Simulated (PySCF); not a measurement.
# Run report: C4H3F3O2, spin–spin coupling calculation

- system: C4H3F3O2
- method: B3LYP/6-31G* H:pcJ-1 F:pcJ-1 indirect spin-spin coupling, non-relativistic, gas phase (PySCF 2.14.0)

The geometry comes from this level: GFN2-xTB.

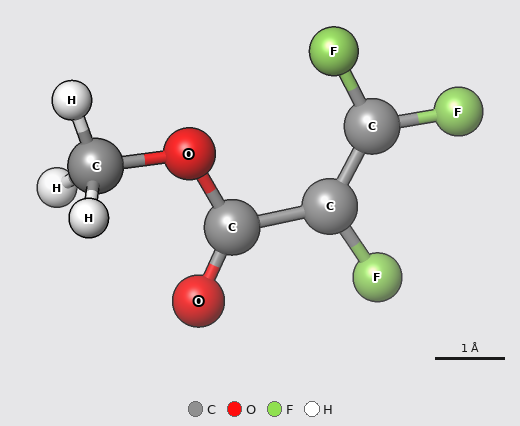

Figure 1. The input geometry (ball-and-stick view, seen at a tilt).

The input
```
{"job": {"xc": "B3LYP", "basis": {"default": "6-31G*", "H": "pcJ-1", "F": "pcJ-1"}, "nuclei": ["H", "F", "P", "Si", "B"], "kind": "j"}, "charge": 0, "multiplicity": 1}
C      1.763861     0.751996     0.903501
O      0.512899     0.153950     0.572708
C      0.156797     0.229217    -0.706850
O      0.794608     0.749639    -1.577097
C     -1.166968    -0.428648    -0.937928
F     -1.594184    -0.395134    -2.207263
C     -1.935684    -1.026336    -0.023665
F     -1.643454    -1.133254     1.253205
F     -3.098017    -1.592684    -0.280905
H      2.570251     0.273521     0.344926
H      1.892085     0.600840     1.971549
H      1.749002     1.816207     0.661792
```

The first line tells a small driver script what to run in PySCF; the rest is the geometry in Å.

Launched with:
```bash
OMP_NUM_THREADS=1 python <driver script> task.json out
```

The program's output
```
coarse grid: 11640 points
cycle   1  E = -603.9143252256  dE =  1.719e+00  |g| = 1.215e+00  |ddm| = 3.533e+00
cycle   2  E = -602.9077664902  dE =  1.007e+00  |g| = 2.557e+00  |ddm| = 2.954e+00
cycle   3  E = -604.1461330378  dE = -1.238e+00  |g| = 4.538e-01  |ddm| = 2.373e+00
cycle   4  E = -604.1796441271  dE = -3.351e-02  |g| = 1.928e-01  |ddm| = 4.653e-01
cycle   5  E = -604.1862499338  dE = -6.606e-03  |g| = 3.220e-02  |ddm| = 1.313e-01
cycle   6  E = -604.1864370215  dE = -1.871e-04  |g| = 1.267e-02  |ddm| = 2.930e-02
cycle   7  E = -604.1864627931  dE = -2.577e-05  |g| = 2.947e-03  |ddm| = 8.316e-03
cycle   8  E = -604.1864640832  dE = -1.290e-06  |g| = 8.642e-04  |ddm| = 2.156e-03
final grid: 118176 points
cycle   9  E = -604.1631806198  dE = -1.217e-04  |g| = 7.142e-03  |ddm| = 1.786e-02
cycle  10  E = -604.1631683137  dE =  1.231e-05  |g| = 1.104e-02  |ddm| = 1.150e-02
cycle  11  E = -604.1631893405  dE = -2.103e-05  |g| = 1.791e-03  |ddm| = 7.755e-03
cycle  12  E = -604.1631899007  dE = -5.601e-07  |g| = 5.758e-04  |ddm| = 1.579e-03
cycle  13  E = -604.1631899503  dE = -4.963e-08  |g| = 2.349e-04  |ddm| = 5.179e-04
cycle  14  E = -604.1631899615  dE = -1.119e-08  |g| = 2.937e-05  |ddm| = 1.806e-04
cycle  15  E = -604.1631899616  dE = -1.742e-10  |g| = 7.329e-06  |ddm| = 2.674e-05
```

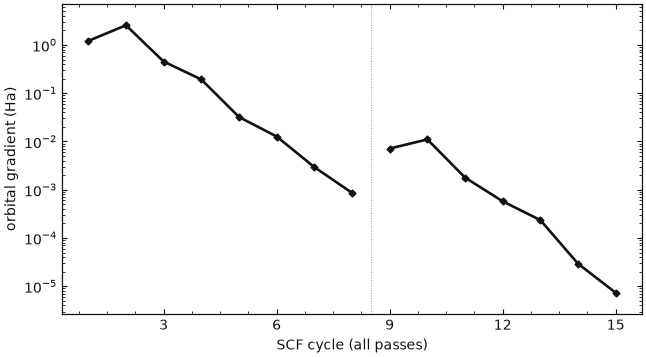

Figure 2. Convergence of the self-consistent field: orbital gradient against the SCF cycle. The dotted line marks the change from a coarse to the final integration grid. The first 8 cycles use a coarse grid, the final grid takes over at cycle 9, and the field converges after 15 cycles in all.

```
converged SCF energy = -604.1631899616

Indirect spin-spin couplings (Hz)
  i      j    bonds     total        FC       PSO       DSO        SD
  5 F    7 F    3   -153.421   -22.512  -156.851    -1.598    27.540
  5 F    8 F    3     66.437     0.778    15.703     0.055    49.901
  5 F    9 H    5     -0.500    -0.409     0.746    -0.871     0.035
  5 F   10 H    5      0.670     0.874     0.885    -1.179     0.090
  5 F   11 H    5     -0.499    -0.409     0.746    -0.871     0.035
  7 F    8 F    2    -76.608    -4.725   -93.252    -0.762    22.130
  7 F    9 H    6      0.319     0.613     0.453    -0.690    -0.056
  7 F   10 H    6      0.222     0.175    -0.073     0.102     0.018
  7 F   11 H    6      0.317     0.611     0.453    -0.690    -0.057
  8 F   10 H    6     -0.351    -0.028     0.566    -0.871    -0.017
  9 H   10 H    2    -11.138   -10.487     2.005    -2.657         -
  9 H   11 H    2    -13.066   -12.584     1.823    -2.305         -
 10 H   11 H    2    -11.138   -10.487     2.005    -2.657         -
```

Results in brief

| quantity | value |
| --- | --- |
| outcome | converged |
| total energy | −604.163190 hartree |
| HOMO | −7.63 eV |
| LUMO | −1.43 eV |
| dipole moment | 2.75 D |
| hardware | 1 CPU thread, shared host |
| wall time | 27 s |
| peak memory | 0.89 GiB |

Hardware used: one thread of Arm Neoverse V2. The machine was shared with other jobs.
